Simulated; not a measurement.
**SnSi₂₂O₄₈: single-point calculation (part 1 of 3)**

SnSi₂₂O₄₈ (defect cell, 71 atoms in the cell), computed with DFT, r2SCAN, PAW, plane waves.

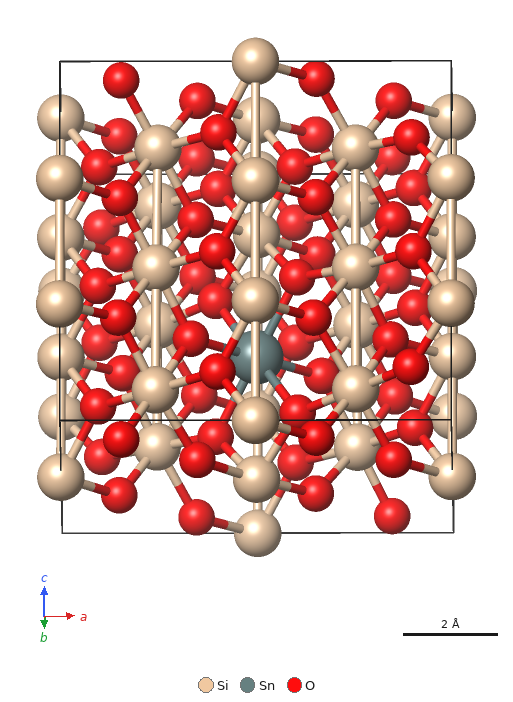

**Figure 1.** The input geometry (ball-and-stick view of the cell of the calculation, seen at an oblique angle).

## Input file
```yaml
crystal:
  lattice:
    - [8.388693, 0.000000, 0.000000]
    - [0.000000, 8.388693, 0.000000]
    - [0.000000, 0.000000, 8.035643]
  atoms:
    - { symbol: Si, position: [0.999277, 0.000111, 0.324638] }
    - { symbol: Si, position: [0.999435, 0.000237, 0.674172] }
    - { symbol: Si, position: [0.999547, 0.500149, 0.999492] }
    - { symbol: Si, position: [0.999927, 0.500067, 0.333270] }
    - { symbol: Si, position: [0.999232, 0.500074, 0.667342] }
    - { symbol: Si, position: [0.499595, 0.000359, 0.999474] }
    - { symbol: Si, position: [0.499453, 0.000392, 0.333159] }
    - { symbol: Si, position: [0.499432, 0.999930, 0.667218] }
    - { symbol: Si, position: [0.499571, 0.500214, 0.993166] }
    - { symbol: Si, position: [0.499498, 0.500189, 0.673816] }
    - { symbol: Si, position: [0.242585, 0.243271, 0.161470] }
    - { symbol: Si, position: [0.244207, 0.244875, 0.501354] }
    - { symbol: Si, position: [0.249006, 0.249498, 0.836158] }
    - { symbol: Si, position: [0.244046, 0.754900, 0.163557] }
    - { symbol: Si, position: [0.244799, 0.754894, 0.502426] }
    - { symbol: Si, position: [0.245606, 0.754928, 0.834457] }
    - { symbol: Si, position: [0.754460, 0.245095, 0.163593] }
    - { symbol: Si, position: [0.754165, 0.245607, 0.502373] }
    - { symbol: Si, position: [0.753845, 0.246112, 0.834458] }
    - { symbol: Si, position: [0.756082, 0.756588, 0.162306] }
    - { symbol: Si, position: [0.754582, 0.755306, 0.501702] }
    - { symbol: Si, position: [0.750511, 0.751042, 0.836610] }
    - { symbol: Sn, position: [0.499037, 0.500088, 0.332732], spin: 0.308 }
    - { symbol: O, position: [0.155575, 0.155648, 0.996042], spin: 0.308 }
    - { symbol: O, position: [0.147741, 0.148215, 0.333066] }
    - { symbol: O, position: [0.152084, 0.152491, 0.667812] }
    - { symbol: O, position: [0.147926, 0.655479, 0.997670] }
    - { symbol: O, position: [0.157073, 0.647672, 0.335181] }
    - { symbol: O, position: [0.149176, 0.653760, 0.668366] }
    - { symbol: O, position: [0.654689, 0.148749, 0.997742] }
    - { symbol: O, position: [0.647183, 0.157711, 0.335117] }
    - { symbol: O, position: [0.652824, 0.149925, 0.668108] }
    - { symbol: O, position: [0.650011, 0.650432, 0.999903] }
    - { symbol: O, position: [0.665466, 0.666253, 0.332632], spin: 0.308 }
    - { symbol: O, position: [0.654152, 0.654773, 0.667133] }
    - { symbol: O, position: [0.349329, 0.350036, 0.999687] }
    - { symbol: O, position: [0.332832, 0.333942, 0.332237], spin: 0.308 }
    - { symbol: O, position: [0.344915, 0.345480, 0.666822] }
    - { symbol: O, position: [0.344225, 0.851884, 0.997646] }
    - { symbol: O, position: [0.351172, 0.842977, 0.334605] }
    - { symbol: O, position: [0.346709, 0.850397, 0.667696] }
    - { symbol: O, position: [0.850986, 0.345051, 0.997691] }
    - { symbol: O, position: [0.842653, 0.351848, 0.334861] }
    - { symbol: O, position: [0.849476, 0.347412, 0.667769] }
    - { symbol: O, position: [0.844074, 0.844707, 0.997901], spin: 0.308 }
    - { symbol: O, position: [0.851079, 0.851673, 0.333524] }
    - { symbol: O, position: [0.847019, 0.847738, 0.668098] }
    - { symbol: O, position: [0.095177, 0.402584, 0.165741] }
    - { symbol: O, position: [0.094750, 0.401675, 0.500897] }
    - { symbol: O, position: [0.098266, 0.405140, 0.833042] }
    - { symbol: O, position: [0.102901, 0.897162, 0.180450], spin: 0.308 }
    - { symbol: O, position: [0.095967, 0.903377, 0.500526] }
    - { symbol: O, position: [0.100910, 0.897855, 0.819466], spin: 0.308 }
    - { symbol: O, position: [0.605245, 0.394923, 0.145022], spin: 0.308 }
    - { symbol: O, position: [0.603792, 0.395580, 0.522303], spin: 0.308 }
    - { symbol: O, position: [0.598001, 0.401782, 0.832672] }
    - { symbol: O, position: [0.596990, 0.904512, 0.166084] }
    - { symbol: O, position: [0.597895, 0.904940, 0.500489] }
    - { symbol: O, position: [0.594798, 0.901455, 0.833408] }
    - { symbol: O, position: [0.402049, 0.095865, 0.165871] }
    - { symbol: O, position: [0.401063, 0.095485, 0.500605] }
    - { symbol: O, position: [0.404582, 0.098962, 0.833024] }
    - { symbol: O, position: [0.394262, 0.606129, 0.144784], spin: 0.308 }
    - { symbol: O, position: [0.394782, 0.604524, 0.522525], spin: 0.308 }
    - { symbol: O, position: [0.401086, 0.598676, 0.832685] }
    - { symbol: O, position: [0.895964, 0.103364, 0.180653], spin: 0.308 }
    - { symbol: O, position: [0.902690, 0.096763, 0.500559] }
    - { symbol: O, position: [0.897669, 0.102441, 0.819243], spin: 0.308 }
    - { symbol: O, position: [0.903843, 0.597571, 0.166179] }
    - { symbol: O, position: [0.904249, 0.598581, 0.500673] }
    - { symbol: O, position: [0.900808, 0.595357, 0.833393] }
  symmetry: { detect: false }
kpoints:
  mp_grid: { grid: [1, 1, 1], shift: [0.25, 0.25, 0.25] }
hamiltonian:
  xc: r2scan
magnetization:
  spin_polarized: true
scf:
  occupations: { method: fermi_dirac, width: 0.01 }
output:
  forces: true
  eigenvalues: true
  populations: true
  eigenstates: { kpoints: [[0.25, 0.25, 0.25]], e_range: [-6.0, 6.0], localisation: true }
```

Run on 8 threads of Arm Neoverse-V1, 16 GiB of memory available, shared host.

Launch command:
```bash
dft run in.yaml --threads 8 --pin off --max-ram 15200MiB --runs-dir r --events-out ev --progress --plain
```

## Log
```
Pseudopotentials: kind: paw
Functional definition: r2SCAN
  parameter k0 = 0.174
  parameter k1 = 0.065
  parameter a1 = 4.9479
  exchange = r2scan_x(k0 = k0, k1 = k1, a1 = a1)
  correlation = r2scan_c
Crystal: 71 atoms, lattice volume = 565.470 Å³
Basis set: ecut = 500 eV, 14353 PW (Γ), exchange–correlation on 256×256×240 points (64 copies of the dense FFT grid, shifted against one another)
Bands: 269, of which v1, the nominal top of the filled ones, is band 195 counted from 1 (194 counted from 0)
Symmetry: 1 space group operations
k-points: 1
Non-local potential: Si, projectors of the file, l = 0: 2, l = 1: 2, l = 2: 2
Non-local potential: Sn, projectors of the file, l = 0: 2, l = 1: 2, l = 2: 2, l = 3: 2
Non-local potential: O, projectors of the file, l = 0: 2, l = 1: 2, l = 2: 1
PAW form: soft (Blöchl's): semilocal exchange-correlation on the pseudo side does not see the compensation charge
PAW frozen core: Si, regenerated for the run's functional (the file was generated under x = pbe(κ = 0.804, μ = 0.2195149727645171), c = pbe(β = 0.06672455060314922))
PAW frozen core: Sn, regenerated for the run's functional (the file was generated under x = pbe(κ = 0.804, μ = 0.2195149727645171), c = pbe(β = 0.06672455060314922))
PAW frozen core: O, regenerated for the run's functional (the file was generated under x = pbe(κ = 0.804, μ = 0.2195149727645171), c = pbe(β = 0.06672455060314922))
PAW one-centre angular grid: Si, 302 points (default); XC on 160 Gauss nodes
PAW one-centre angular grid: Sn, 590 points (default); XC on 249 of its mesh's 2787 points in the sphere
PAW one-centre angular grid: O, 302 points (default); XC on 160 Gauss nodes
Initial density: superposition of atomic densities (chi_scale 0.1, normalization cell, long waves kept (reshape's long-wave potential 0.51 eV rms))
Starting moments: Σ|m| = 4.004 μB on 13 of 71 sites
Initial wavefunctions: pseudopotential atomic-orbital guess
Functional: x = r2scan, c = r2scan; τ floored in thin density (d = 2e-4 eV/Å³)
```
